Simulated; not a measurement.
# Simulated scanning tunnelling microscopy of Pd(511)

Constant-current images of Pd(511), simulated with PBE-D3(BJ), 22 × 8 k-points in the plane, at a sample bias of −0.7 V and +0.7 V. Heights count from the topmost atom.

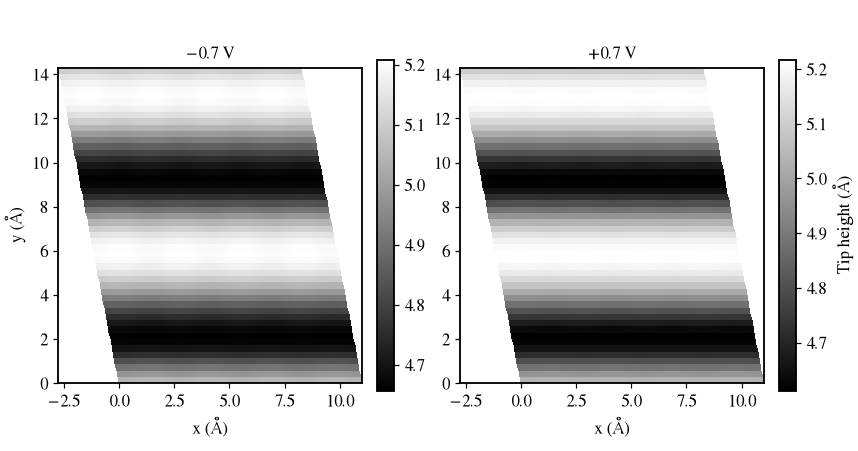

At −0.7 V, where electrons tunnel out of filled states of the sample, the tip stands highest along rows of Pd atoms, the edges of this face's steps, and its height varies by 0.55 Å. At +0.7 V, where electrons tunnel into empty states of the sample, the tip stands highest along rows of Pd atoms, the edges of this face's steps, and its height varies by 0.61 Å. Both polarities show the maximum at the same kind of site. The images rest on the density of states at the tip's centre (Tersoff–Hamann), without a real tip's shape or forces.

Measured cost: 5.4 min on 4 threads of AMD EPYC 7R43 (Zen 3), shared host (SCF and DOS, PBE-D3(BJ), Pd, 11 atoms, k-mesh 22×8×1, cutoff 420 eV).
